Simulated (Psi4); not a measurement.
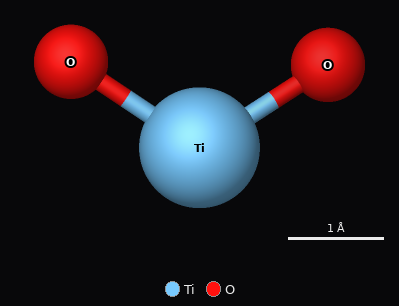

Fig. 1: The structure (ball-and-stick view, seen on its broad side). Sticks mark near contacts. Bond lengths as drawn: O–Ti 1.63 Å.

# Single-point calculation of TiO₂

System: TiO₂, SMILES [O]=[Ti]=[O].
Method: CEPA(0)/cc-pV(D+d)Z, RHF (Psi4 1.11).

The run did not end well. The geometry comes from this level: GFN2-xTB.

The input (calc.py):
```python
import psi4

psi4.set_memory('1600 MB')
psi4.set_num_threads(1)
psi4.core.set_output_file('output.dat', False)

with open('o2ti.xyz') as f:
    atoms = ''.join(f.readlines()[2:])
molecule = psi4.geometry('0 1\n' + atoms + '')

options = {'freeze_core': True}
psi4.set_options(options)

e = psi4.energy("cepa(0)/cc-pV(D+d)Z")
print(f'cepa(0)/cc-pV(D+d)Z energy: {e:.10f} Eh')
```

File o2ti.xyz:
```
3
O2Ti
Ti     0.004550    -0.005680    -0.594650
O      1.361390    -0.020020     0.307930
O     -1.365930     0.025690     0.286720
```

Run on 1 thread of Intel Xeon @ 2.50GHz (Skylake/Cascade Lake), 64 GiB of memory available, shared host.

Command:
```bash
python calc.py
```

What the program printed:
```
=> Loading Basis Set <=

    Name: CC-PV(D+D)Z
    Role: ORBITAL
    Keyword: BASIS

         ---------------------------------------------------------
                                   SCF
                              RHF Reference
                        1 Threads,   1525 MiB Core
         ---------------------------------------------------------

  ==> Geometry <==

    Molecular point group: cs
    Full point group: Cs

    Geometry (in Angstrom), charge = 0, multiplicity = 1:

       Center              X                  Y                   Z               Mass
    ------------   -----------------  -----------------  -----------------  -----------------
         TI          -0.002786221751    -0.356970083812     0.000000000000    47.947941980000
         O           -1.359675380997     0.545649928774     0.000000000000    15.994914619570
         O            1.368027635575     0.524438988506     0.000000000000    15.994914619570

  Running in cs symmetry.

  Rotational constants: A =      1.10407  B =      0.28329  C =      0.22544 [cm^-1]
  Rotational constants: A =  33099.16332  B =   8492.68157  C =   6758.55219 [MHz]
  Nuclear repulsion =  126.712608119806518

  Charge       = 0
  Multiplicity = 1
  Electrons    = 38
  Nalpha       = 19
  Nbeta        = 19

  ==> Algorithm <==

  SCF Algorithm Type is PK.
  DIIS enabled.
  MOM disabled.
  Fractional occupation disabled.
  Guess Type is SAD.
  Energy threshold   = 1.00e-08
  Density threshold  = 1.00e-08
  Integral threshold = 1.00e-12

  ==> Primary Basis <==

  Basis Set: CC-PV(D+D)Z
    Blend: CC-PV(D+D)Z
    Number of shells: 27
    Number of basis functions: 71
    Number of Cartesian functions: 79
    Spherical Harmonics?: true
    Max angular momentum: 3

  ==> Integral Setup <==

  Using in-core PK algorithm.
   Calculation information:
      Number of atoms:                   3
      Number of AO shells:              27
      Number of primitives:            218
      Number of atomic orbitals:        79
      Number of basis functions:        71

      Integral cutoff                 1.00e-12
      Number of threads:                 1

  Performing in-core PK
  Using 6535692 doubles for integral storage.
  We computed 71467 shell quartets total.
  Whereas there are 71631 unique shell quartets.

  ==> DiskJK: Disk-Based J/K Matrices <==

    J tasked:                  Yes
    K tasked:                  Yes
    wK tasked:                  No
    Memory [MiB]:             1144
    Schwarz Cutoff:          1E-12

  Minimum eigenvalue in the overlap matrix is 8.5199854945E-05.
  Reciprocal condition number of the overlap matrix is 2.4514392438E-05.
    Using symmetric orthogonalization.

  ==> Pre-Iterations <==

  SCF Guess: Superposition of Atomic Densities via on-the-fly atomic UHF (no occupation information).

   -------------------------
    Irrep   Nso     Nmo
   -------------------------
     A'        49      49
     A"        22      22
   -------------------------
    Total      71      71
   -------------------------

  ==> Iterations <==

                        Total Energy        Delta E     RMS |[F,P]|

   @RHF iter SAD:  -996.42584986216684   -9.96426e+02   0.00000e+00
   @RHF iter   1:  -997.46958216838755   -1.04373e+00   2.19882e-02 DIIS/ADIIS
   @RHF iter   2:  -991.43563266782428    6.03395e+00   7.93204e-02 DIIS/ADIIS
   @RHF iter   3:  -997.90985251261816   -6.47422e+00   1.46828e-02 DIIS/ADIIS
   @RHF iter   4:  -998.12837228320529   -2.18520e-01   1.34227e-03 DIIS/ADIIS
   @RHF iter   5:  -998.13066924365535   -2.29696e-03   2.69216e-04 DIIS/ADIIS
   @RHF iter   6:  -998.13087694893602   -2.07705e-04   1.45529e-04 DIIS/ADIIS
   @RHF iter   7:  -998.13097341229945   -9.64634e-05   4.27209e-05 DIIS
   @RHF iter   8:  -998.13098926211967   -1.58498e-05   1.60844e-05 DIIS
   @RHF iter   9:  -998.13099131019658   -2.04808e-06   8.87174e-06 DIIS
   @RHF iter  10:  -998.13099160840000   -2.98203e-07   5.03111e-06 DIIS
   @RHF iter  11:  -998.13099179653238   -1.88132e-07   2.20260e-06 DIIS
   @RHF iter  12:  -998.13099185315775   -5.66254e-08   1.09917e-06 DIIS
   @RHF iter  13:  -998.13099186752925   -1.43715e-08   3.16992e-07 DIIS
   @RHF iter  14:  -998.13099186861211   -1.08287e-09   1.24081e-07 DIIS
   @RHF iter  15:  -998.13099186878458   -1.72463e-10   4.33894e-08 DIIS
   @RHF iter  16:  -998.13099186880322   -1.86446e-11   2.18402e-08 DIIS
   @RHF iter  17:  -998.13099186880800   -4.77485e-12   6.51434e-09 DIIS
  Energy and wave function converged.

  ==> Post-Iterations <==

    Orbital Energies [Eh]
    ---------------------

    Doubly Occupied:

       1Ap  -183.425988     2Ap   -21.587563     3Ap   -20.518750
       4Ap   -20.518737     5Ap   -17.956617     6Ap   -17.955503
       1App  -17.954917     7Ap    -2.988616     8Ap    -1.937914
       9Ap    -1.920806     2App   -1.904542    10Ap    -1.178526
      11Ap    -1.157273    12Ap    -0.516421    13Ap    -0.497366
       3App   -0.465908     4App   -0.440139    14Ap    -0.438090
      15Ap    -0.412517

    Virtual:

      16Ap    -0.043357     5App    0.017680    17Ap     0.044577
      18Ap     0.066067    19Ap     0.093080     6App    0.107221
      20Ap     0.111291    21Ap     0.139733     7App    0.160975
       8App    0.178133     9App    0.179321    22Ap     0.182217
      23Ap     0.206380    24Ap     0.248992    10App    0.260483
      25Ap     0.267625    26Ap     0.387704    27Ap     0.409365
      28Ap     0.716707    29Ap     0.815755    11App    0.829895
      30Ap     0.837244    12App    0.858523    31Ap     0.923973
      13App    0.952410    32Ap     0.995338    33Ap     1.044767
      14App    1.184718    34Ap     1.226221    15App    1.356845
      16App    1.372813    35Ap     1.383215    17App    1.480509
      36Ap     1.488913    18App    1.489168    37Ap     1.491022
      38Ap     1.541374    39Ap     1.691865    40Ap     1.902993
      41Ap     2.184050    42Ap     2.438034    43Ap     2.569961
      19App    3.019725    44Ap     3.045641    45Ap     3.062813
      20App    3.106792    46Ap     3.115512    47Ap     3.276333
      21App    3.322499    22App    3.405521    48Ap     3.528953
      49Ap     3.535386

    Final Occupation by Irrep:
             Ap   App
    DOCC [    15,    4 ]
    NA   [    15,    4 ]
    NB   [    15,    4 ]

  @RHF Final Energy:  -998.13099186880800

   => Energetics <=

    Nuclear Repulsion Energy =            126.7126081198065179
    One-Electron Energy =               -1622.1348166585903527
    Two-Electron Energy =                 497.2912166699758814
    Total Energy =                       -998.1309918688079961

Computation Completed

Properties will be evaluated at   0.000000,   0.000000,   0.000000 [a0]

Properties computed using the SCF density matrix

 Multipole Moments:

 ------------------------------------------------------------------------------------
     Multipole            Electronic (a.u.)      Nuclear  (a.u.)        Total (a.u.)
 ------------------------------------------------------------------------------------

 L = 1.  Multiply by 2.5417464519 to convert [e a0] to [Debye]
 Dipole X            :         -0.0344766            0.0104335           -0.0240432
 Dipole Y            :         -4.4047723            1.3367346           -3.0680377
 Dipole Z            :          0.0000000            0.0000000            0.0000000
 Magnitude           :                                                    3.0681319

 ------------------------------------------------------------------------------------

	total time  =        100 seconds =       1.67 minutes
 MINTS: Wrapper to libmints.

   Calculation information:
      Number of threads:                 1
      Number of atoms:                   3
      Number of AO shells:              27
      Number of SO shells:              27
      Number of primitives:            218
      Number of atomic orbitals:        79
      Number of basis functions:        71

      Number of irreps:                  2
      Integral cutoff                 1.00e-12
      Number of functions per irrep: [  49   22 ]

 OEINTS: Overlap, kinetic, potential, dipole, and quadrupole integrals
         stored in file 35.

      Computing two-electron integrals...
```

Outcome:

| quantity | value |
| --- | --- |
| outcome | stopped at the time limit |
| wall time | 2.2 min |
| peak memory | 1.2 GiB |

The run was cut off by its time limit, so the output is incomplete.
